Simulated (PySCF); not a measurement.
**CH₄O (methanol): density, localisation and related maps**

The calculation's input:

```
{"job": {"kind": "sp", "xc": "PBE0", "basis": "def2-TZVP", "d3": "d3bj", "grid": 2}, "charge": 0, "multiplicity": 1}
C     -0.341602    -0.008036     0.007169
O      0.928954    -0.404717    -0.417888
H     -0.497537    -0.128995     1.097672
H     -1.079888    -0.647119    -0.500059
H     -0.583004     1.041702    -0.253569
H      1.579417     0.149442     0.022940
```

Launched as:

```sh
OMP_NUM_THREADS=1 python redox_run.py task.json out
```

Geometry: PBE0-D3(BJ)/def2-SVP.

The calculation used DFT single point, gas phase, functional PBE0 in PySCF.

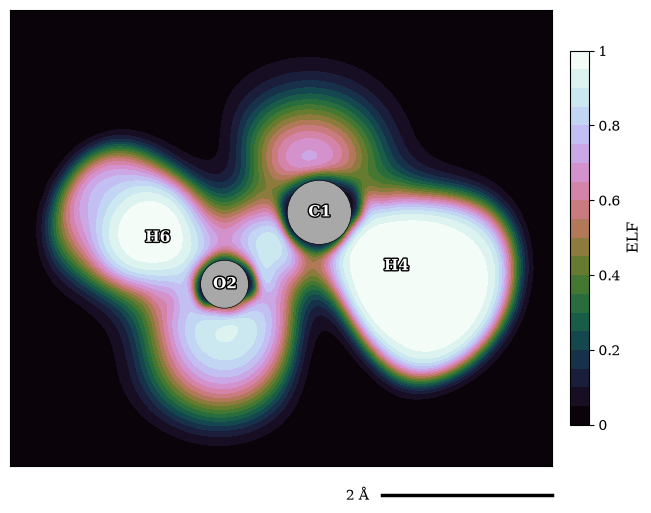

Figure 1. ELF on the plane of atoms C1, O2 and H6. Grey discs cover the atomic cores.

Read the bonding off the picture.

- The section cuts through C, O and H sites.
- C–O (1.40 Å): the ELF peaks at about 0.90 between the atoms: a polar covalent bond.
- O–H (0.96 Å): the ELF climbs to about 1 towards the hydrogen, as it does in any bond to H (an ordinary covalent bond to hydrogen).
- C–H (1.10 Å): the ELF climbs to about 1 towards the hydrogen (an ordinary covalent bond to hydrogen).
- The ELF also peaks beside O2, away from the bonds: lone-pair regions.

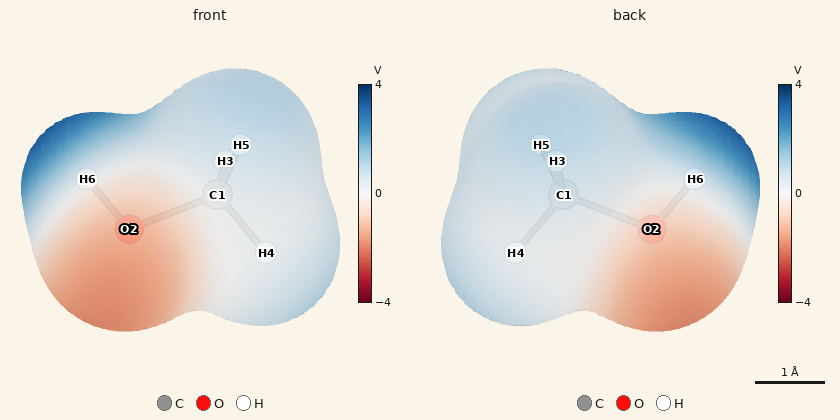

Figure 2. The electrostatic potential painted on the density surface at 0.004 e/bohr³, seen from the front and from behind; the colour scale runs from red (negative) to blue (positive).

Where is the surface potential most negative and most positive?

The most negative region (about −1.9 V) lies over O2, the most positive (about +3.2 V) over H6. O2 is a likely acceptor of a hydrogen bond.

How polar is the molecule by this calculation?

Its dipole moment is 1.65 D.

Timing: the PySCF run behind this (6 atoms in its input) needed 1.7 s of wall time on one thread of AMD EPYC 7B13, with a peak memory of 0.36 GiB. The host was shared with other jobs.
